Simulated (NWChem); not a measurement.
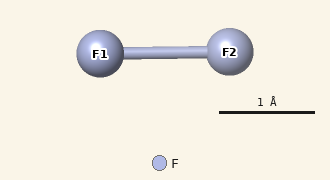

Fig. 1: The input geometry (ball-and-stick view, seen on its broad side; atoms are numbered from 1 in the order of the input). Bond lengths as drawn: F–F 1.38 Å.

**Single-point calculation of F$_{2}$**

System: F$_{2}$.
Method: MP2/pcseg-1, RHF (NWChem 7.3.0).

Log
```
Northwest Computational Chemistry Package (NWChem) 7.3.0
             --------------------------------------------------------

           Job information
           ---------------

    nwchem branch   = 7.3.0
    use scalapack   = T
    input           = mol.nw
    prefix          = mol.
    data base       = ./mol.db
    status          = startup
    nproc           =        1

           Memory information
           ------------------

    heap     =     72089596 doubles =      550.0 Mbytes
    stack    =     72089601 doubles =      550.0 Mbytes
    global   =    144179200 doubles =     1100.0 Mbytes (distinct from heap & stack)
    total    =    288358397 doubles =     2200.0 Mbytes
    verify   = yes
    hardfail = no

           Directory information
           ---------------------

  0 permanent = .
  0 scratch   = .

                                NWChem Input Module
                                -------------------

 Scaling coordinates for geometry "geometry" by  1.889725989
 (inverse scale =  0.529177249)

                             Geometry "geometry" -> ""
                             -------------------------

 Output coordinates in angstroms (scale by  1.889725989 to convert to a.u.)

  No.       Tag          Charge          X              Y              Z
 ---- ---------------- ---------- -------------- -------------- --------------
    1 F                    9.0000    -1.06467000    -0.97251000    -5.49721000
    2 F                    9.0000    -1.31651000    -0.26755000    -4.34313000

      Atomic Mass
      -----------

      F                 18.998400

 Effective nuclear repulsion energy (a.u.)      31.1596114653

            Nuclear Dipole moment (a.u.)
            ----------------------------
        X                 Y               Z
 ---------------- ---------------- ----------------
   -40.4979995654   -21.0903624846  -167.3599161102

            XYZ format geometry
            -------------------
     2
 geometry
 F                    -1.06467000    -0.97251000    -5.49721000
 F                    -1.31651000    -0.26755000    -4.34313000

                      Basis "ao basis" -> "" (spherical)
                      -----
  [basis functions not shown]

 Summary of "ao basis" -> "" (spherical)
 ------------------------------------------------------------------------------
       Tag                 Description            Shells   Functions and Types
 ---------------- ------------------------------  ------  ---------------------
 F                          pcseg-1                  6       14   3s2p1d

                                 NWChem SCF Module
                                 -----------------

  ao basis        = "ao basis"
  functions       =    28
  atoms           =     2
  closed shells   =     9
  open shells     =     0
  charge          =   0.00
  wavefunction    = RHF
  input vectors   = atomic
  output vectors  = ./mol.movecs
  use symmetry    = F
  symmetry adapt  = F

 Forming initial guess at       0.0s

 Starting SCF solution at       0.0s

       Final RHF  results
       ------------------

         Total SCF energy =   -198.616378826456
      One-electron energy =   -339.793457665998
      Two-electron energy =    110.017467374261
 Nuclear repulsion energy =     31.159611465281

        Time for solution =      0.1s

                   NWChem MP2 Semi-direct Energy/Gradient Module
                   ---------------------------------------------

  Basis functions       =     28
  Molecular orbitals    =     28
  Frozen core           =      2
  Frozen virtuals       =      0
  Active alpha occupied =      7
  Active beta occupied  =      7
  Active alpha virtual  =     19
  Active beta virtual   =     19
  Use MO symmetry       = F
  Use skeleton AO sym   = F

  AO/Fock/Back tols     =   1.0D-11  1.0D-11  1.0D-11

 GA uses MA = F    GA memory limited = T

 Available:
  local mem=  1.26D+08
 global mem=  1.44D+08
 local disk=  0.00D+00
   1 passes of   7:        2097152                       4990                    184528.
   1 passes of   7: M    126155158           G      144177632           F     124058006.

 Semi-direct pass number   1 of   1  for RHF alpha+beta  at        0.2s
 Done moints_semi at        0.2s
 Done maket at        0.2s
 Done multipass loop at        0.2s

          -------------------------------------------
          SCF energy                -198.616378826456
          Correlation energy          -0.385637274079
          Singlet pairs               -0.230339241309
          Triplet pairs               -0.155298032771
          Total MP2 energy          -199.002016100535
          -------------------------------------------

          ---------------------------------------------------
                    Spin Component Scaled (SCS) MP2
          Same spin pairs                     -0.103532021847
          Same spin scaling factor             0.333333333333
          Opposite spin pairs                 -0.282105252232
          Opposite spin scaling fact.          1.200000000000
          SCS-MP2 correlation energy          -0.373036976628
          Total SCS-MP2 energy              -198.989415803083
          ---------------------------------------------------

 -----------------------
 Task  times  cpu:        0.2s     wall:        0.2s
 Total times  cpu:        0.2s     wall:        0.2s
```

This output came from the following input.

The input
```
start mol
memory total 2200 mb
geometry noautosym nocenter noautoz
   F       -1.064670      -0.972510      -5.497210
   F       -1.316510      -0.267550      -4.343130
end
basis spherical bse
   F library pcseg-1
end
scf
   thresh 1e-08
   maxiter 80
   print low
end
mp2
   freeze core 2
   tight
end
task mp2 energy
```

Launch command:
```bash
nwchem mol.nw > mol.out
```

Results in brief

- outcome: converged
- total energy: −199.002016 hartree
- SCF energy: −198.616379 hartree
- correlation energy: −0.385637 hartree
- basis functions: 28
- hardware: 1 thread of AMD EPYC (Zen 5), 16 GiB of memory available, shared host
- wall time: 0.7 s
- peak memory: 0.1 GiB
